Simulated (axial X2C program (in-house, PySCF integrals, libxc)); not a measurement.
## Relativistic diatomic calculation, with input and output: DbNa

DbNa, single determinant with M_S = 2 and |Λ| = 2. Level asked for: PBE0, spin-free X2C-1e, Db dyall-cv3z, Na dyall-cv3z (cores contracted) (axial X2C program (in-house, PySCF integrals, libxc)).

### Input
```
{"zs": [105, 11], "q": 0, "bas": ["dyall-cv3z", "dyall-cv3z"], "levels": ["PBE0", "HF", "BHandHLYP"], "cc": true, "r0": 3.04, "thr": -1.0, "nmax": 90, "npts": 10, "nst": 2, "ntry": 6}
```

The line is the task of a batch: nuclear charges, charge, bases, the levels to run, a first guess of the distance and further settings. This report covers PBE0 without spin-orbit coupling. The log is that of the reference distance 3.153 Å, started from orbitals converged before.

Hardware: 1 thread of Arm Neoverse V2, 24 GiB of memory available, shared host.

The run was one of a batch that the task file lists, launched with:
```bash
python <driver script> task.json out
```

### Log
```
spin-free X2C-1e  PBE0
basis functions 294  fitting functions 1278  grid points 5089
iter        total energy     max residual
   1     -39684.164744936     3.67e-05
   2     -39684.164745038     3.69e-05
   3     -39684.164745096     5.66e-05
   4     -39684.164745099     4.55e-05
   5     -39684.164745106     2.01e-06
converged
one-electron -53994.26474832  Coulomb 14759.18807344  exact exchange -157.72741255  xc functional -485.20768546  nuclear repulsion 193.84702779
```

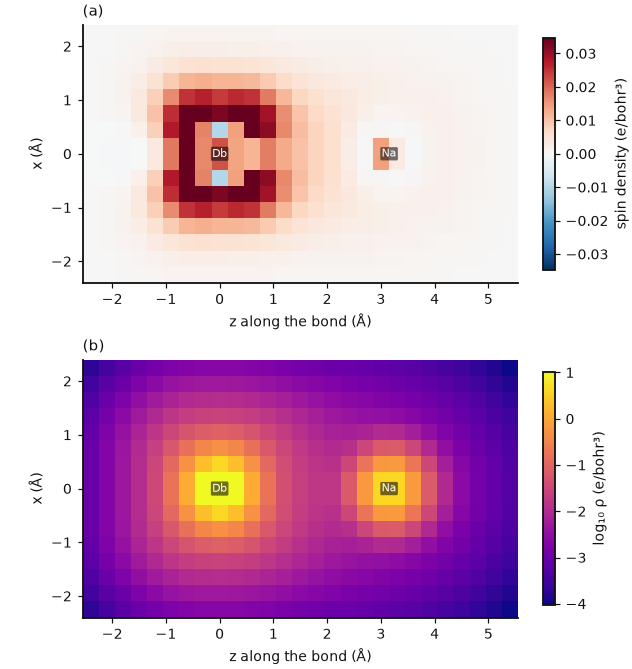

Figure 1. (a) spin density; (b) electron density on a logarithmic scale, in a plane that holds the axis, at 3.15 Å, on points 0.3 Å apart (one half computed, the other mirrored); the structure near the nuclei is finer than these points.

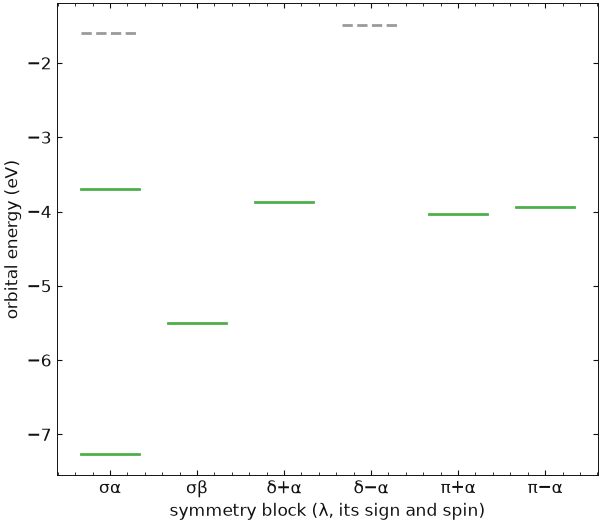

Figure 2. Orbital energies near the frontier at 3.15 Å, filled (solid) and empty (dashed); a label such as π−α means λ = −1 and α spin. The highest filled orbital (σα; 36 % Db d, 35 % Na s) lies at −3.70 eV, the lowest empty one (σα; 52 % Db d, 25 % Na s) at −1.60 eV.

### What the run reported

- outcome: not converged in a step after the SCF shown
- largest ⟨S²⟩ along the curve: 6.01
- wall time: 16 s
- peak memory: 0.69 GiB

### Diagnosis

The SCF whose log is shown converged, but a later step did not. The run therefore gave no full result.
